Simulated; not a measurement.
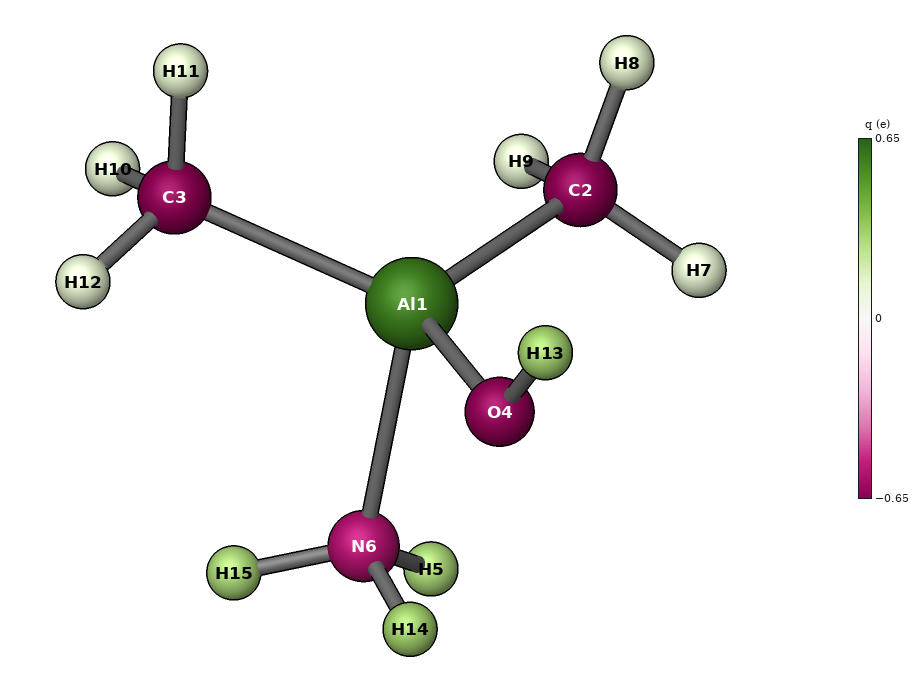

Atoms are coloured by their Mulliken charges. The geometry was computed by an optimisation with PBE0-D4/def2-TZVP. Level of theory: RKS PBE0-D4/def2-TZVP.

Which atom carries the highest charge (most positive or least negative)?

Answer. Al1 (0.57 e).

And the lowest?

Answer. C2, C3 (−0.65 e).

List the Mulliken charges.

| atom | value (e) |
| --- | --- |
| Al1 | 0.57 |
| C2 | −0.65 |
| C3 | −0.65 |
| O4 | −0.63 |
| H5 | 0.28 |
| N6 | −0.55 |
| H7 | 0.12 |
| H8 | 0.13 |
| H9 | 0.12 |
| H10 | 0.12 |
| H11 | 0.13 |
| H12 | 0.12 |
| H13 | 0.30 |
| H14 | 0.30 |
| H15 | 0.28 |

Mulliken values depend strongly on the basis set and can even reverse the polarity of a bond.

A run of the PBE0-D4/def2-TZVP calculation behind this (15 atoms in its input) took 40 s on 8 threads of Arm Neoverse V2. The host was shared, so the time is rough. The program was a development build.
